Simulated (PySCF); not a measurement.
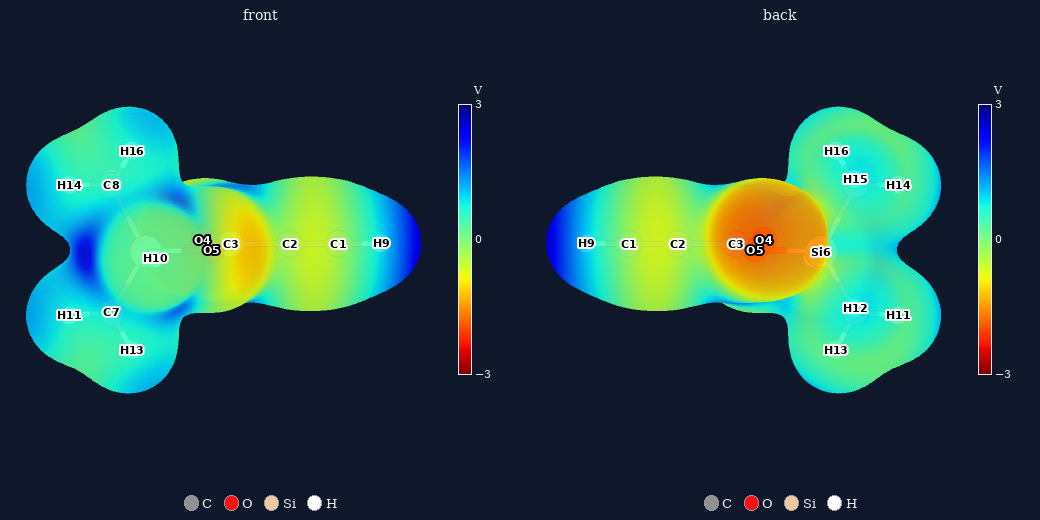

*C5H8O2Si (SMILES C#CC(=O)O[SiH](C)C). The molecular electrostatic potential painted on the density surface at 0.004 e/bohr³, seen from the front and from behind; red is negative and blue positive.*

Geometry: GFN2-xTB.

All numbers below come from PBE0/pcSseg-1, SCF density, gas phase, non-relativistic (PySCF).

```xyz
16

C     4.0887    0.2437   -0.0697
C     2.9035    0.2248   -0.2554
C     1.4797    0.2097   -0.5083
O     0.9957    0.4779   -1.5772
O     0.7892   -0.1291    0.5655
Si   -0.8849   -0.2512    0.6434
C    -1.4973   -1.5842   -0.5603
C    -1.6782    1.4327    0.2745
H     5.1265    0.2601    0.0952
H    -0.9451   -0.6440    2.0499
H    -2.5716   -1.7211   -0.4878
H    -1.2653   -1.3141   -1.5879
H    -1.0284   -2.5443   -0.3598
H    -2.7585    1.3929    0.3727
H    -1.4476    1.7558   -0.7381
H    -1.3140    2.1993    0.9537
```

> Describe the electrostatic potential map.

The most negative region (about −1.8 V) lies over O4, the most positive (about +2.5 V) over Si6 and H9. O4 is a likely acceptor of a hydrogen bond.

> How polar is the molecule by this calculation?

Its dipole moment is 1.41 D.

The PBE0/pcSseg-1 NMR shielding run behind this (16 atoms in its input) took 39 s on one thread of Arm Neoverse V1, with a peak memory of 0.82 GiB. The host was shared, so the time is rough.
